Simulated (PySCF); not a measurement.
## Run report: C₂H₁₁OPSi₂, excited-state calculation

System: C₂H₁₁OPSi₂.
Method: TDA WP04/6-311G**, vertical, gas phase, core orbitals frozen in the response (PySCF 2.14.0).

The geometry comes from this level: GFN2-xTB. It belongs to a series of runs on one base structure; here: WP04/6-311G**; 25 states, TDA; grid level 3.

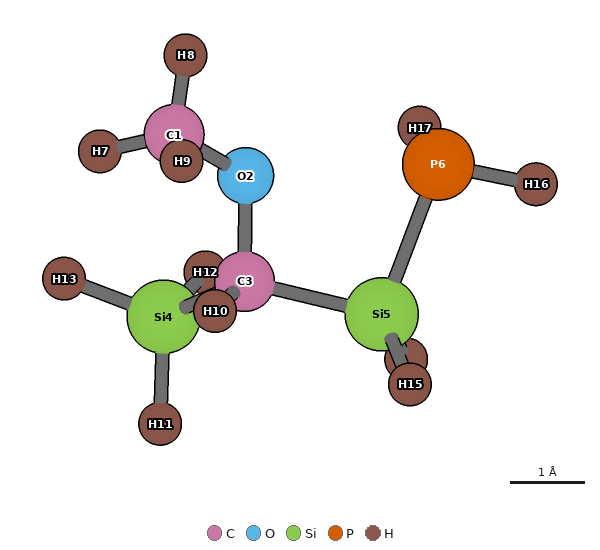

Figure 1. The structure (ball-and-stick view, seen at a tilt; atoms are numbered from 1 in the order of the input). Bond lengths as drawn: C–H 1.09 to 1.10 Å, C–O 1.40 to 1.44 Å, C–Si 1.90 to 1.92 Å, H–P 1.38 to 1.39 Å, H–Si 1.46 to 1.47 Å and P–Si 2.22 Å.

**Results in brief**

```tsv
quantity	value
outcome	converged
total energy	−1092.243948 hartree
HOMO	−7.92 eV
LUMO	−1.50 eV
dipole moment	1.54 D
mean polarisability	97.30 a.u.
lowest singlet excitation	6.01 eV
hardware	1 CPU thread, shared host
wall time	29 s
peak memory	0.91 GiB
```

**Remarks**

Settings chosen away from the usual ones: WP04/6-311G**; 25 states, TDA; grid level 3.

**Input**
```
{"job": {"kind": "uv", "xc": "WP04", "basis": "6-311G**", "nstates": 25, "ntriplets": 2, "tda": true, "grid": 3}, "charge": 0, "multiplicity": 1}
C     -1.536075    -1.446553     0.623864
O     -0.352854    -0.705526     0.555322
C     -0.331842     0.324239    -0.456484
Si    -0.933838     1.937040     0.358738
Si     1.482690     0.269116    -1.091310
P      2.074215    -1.580539    -0.007871
H     -2.390881    -0.811538     0.882530
H     -1.391136    -2.193738     1.402828
H     -1.745912    -1.952355    -0.326803
H     -0.992922     0.027575    -1.279167
H     -0.939827     2.994588    -0.651149
H     -0.035190     2.245489     1.467791
H     -2.292307     1.752708     0.877750
H      2.193531     1.515144    -0.776814
H      1.542725     0.088774    -2.546948
H      3.437139    -1.480153    -0.268091
H      2.205484    -0.972240     1.225905
```

The first line tells a small driver script what to run in PySCF; the rest is the geometry in Å.

Launch command:
```bash
OMP_NUM_THREADS=1 python <driver script> task.json out
```

**Output**
```
coarse grid: 14952 points
cycle   1  E = -1092.0919571886  dE =  2.278e-01  |g| = 8.819e-01  |ddm| = 3.095e+00
cycle   2  E = -1091.6521424299  dE =  4.398e-01  |g| = 1.682e+00  |ddm| = 2.698e+00
cycle   3  E = -1092.2322107473  dE = -5.801e-01  |g| = 1.851e-01  |ddm| = 2.268e+00
cycle   4  E = -1092.2377485670  dE = -5.538e-03  |g| = 7.822e-02  |ddm| = 1.781e-01
cycle   5  E = -1092.2389646081  dE = -1.216e-03  |g| = 2.606e-02  |ddm| = 7.629e-02
cycle   6  E = -1092.2391347336  dE = -1.701e-04  |g| = 6.280e-03  |ddm| = 2.707e-02
cycle   7  E = -1092.2391434746  dE = -8.741e-06  |g| = 1.582e-03  |ddm| = 6.035e-03
final grid: 207752 points
cycle   8  E = -1092.2439307571  dE = -3.560e-05  |g| = 9.884e-03  |ddm| = 2.585e-02
cycle   9  E = -1092.2439048923  dE =  2.586e-05  |g| = 1.561e-02  |ddm| = 1.304e-02
cycle  10  E = -1092.2439473468  dE = -4.245e-05  |g| = 1.871e-03  |ddm| = 9.072e-03
cycle  11  E = -1092.2439480665  dE = -7.197e-07  |g| = 3.125e-04  |ddm| = 1.715e-03
cycle  12  E = -1092.2439480897  dE = -2.321e-08  |g| = 6.020e-05  |ddm| = 3.030e-04
cycle  13  E = -1092.2439480905  dE = -7.667e-10  |g| = 2.518e-05  |ddm| = 7.999e-05
```

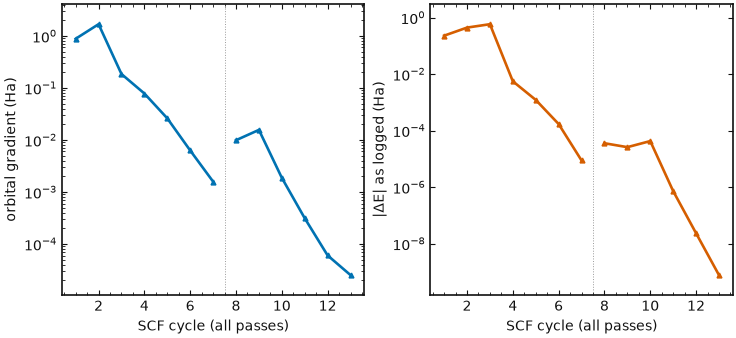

Figure 2. Convergence of the self-consistent field: orbital gradient and size of the energy change against the SCF cycle. The dotted line marks the change from a coarse to the final integration grid. The first 7 cycles use a coarse grid, the final grid takes over at cycle 8, and the field converges after 13 cycles in all.

```
converged SCF energy = -1092.2439480905

Static polarisability (au): isotropic 97.298, principal 80.664 99.306 111.925

Singlet excitations
state   eV       nm        f      main configurations
  1   6.0116    206.2   0.03891   H->L 0.89
  2   6.3255    196.0   0.03345   H->L+1 0.94
  3   6.5291    189.9   0.05772   H->L+2 0.55, H-1->L 0.41
  4   6.7030    185.0   0.07544   H-1->L 0.44, H->L+2 0.39
  5   6.9393    178.7   0.00207   H-1->L+1 0.90
  6   7.0033    177.0   0.12609   H->L+3 0.83
  7   7.1112    174.4   0.00491   H->L+4 0.90
  8   7.2985    169.9   0.05587   H-1->L+2 0.77
  9   7.4414    166.6   0.01804   H->L+5 0.90
 10   7.6232    162.6   0.01260   H->L+6 0.69, H-1->L+3 0.16
 11   7.6396    162.3   0.03255   H-1->L+3 0.69, H->L+6 0.23
 12   7.6919    161.2   0.01017   H-1->L+4 0.47, H-2->L 0.44
 13   7.8015    158.9   0.01837   H->L+7 0.56, H-1->L+4 0.17, H-2->L 0.12
 14   7.9072    156.8   0.06953   H->L+8 0.42, H->L+7 0.21, H-1->L+4 0.14
 15   7.9342    156.3   0.05861   H->L+8 0.46, H-2->L 0.22
 16   8.0533    154.0   0.00155   H-1->L+5 0.92
 17   8.1020    153.0   0.05332   H-2->L+1 0.73, H-3->L 0.09
 18   8.1926    151.3   0.03385   H->L+9 0.80
 19   8.2698    149.9   0.12626   H-3->L 0.49, H-1->L+6 0.18
 20   8.3012    149.4   0.04534   H-1->L+6 0.67, H-3->L 0.17
 21   8.3708    148.1   0.02358   H->L+10 0.74
 22   8.4127    147.4   0.03772   H-2->L+2 0.46, H-1->L+8 0.18, H->L+10 0.15
 23   8.4357    147.0   0.03655   H-1->L+7 0.88
 24   8.5526    145.0   0.02156   H-1->L+8 0.50, H-3->L+1 0.19, H-2->L+2 0.12
 25   8.5902    144.3   0.01599   H-4->L 0.41, H-3->L+1 0.31, H-5->L 0.15

Triplet excitations (Tamm-Dancoff, eV): 5.3805 5.9860
```

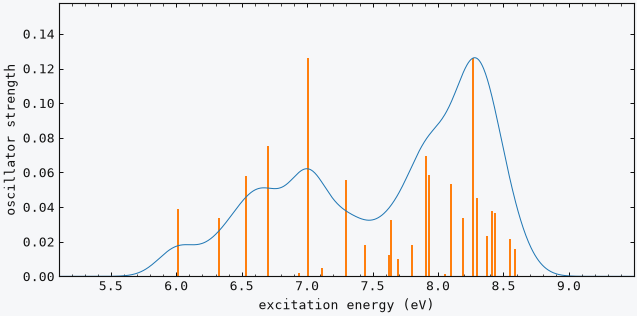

Figure 3. Computed excitations as sticks (degenerate states added up, dark ones marked on the axis), with a Gaussian envelope of 0.35 eV full width at half maximum, scaled to the tallest. Of the 25 states the lowest lies at 6.01 eV (f = 0.039); the strongest line is at 8.27 eV, or 150 nm (f = 0.126).

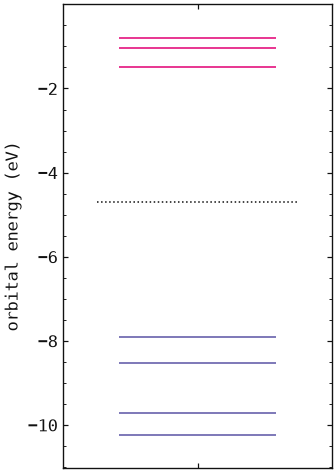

Figure 4. Orbital energies near the frontier; the dotted line parts filled from empty levels, and levels within 0.02 eV of each other stand side by side. Highest filled −7.92 eV, lowest empty −1.50 eV, 6.42 eV apart.

Hardware: one thread of Arm Neoverse V2. The machine was shared with other jobs.
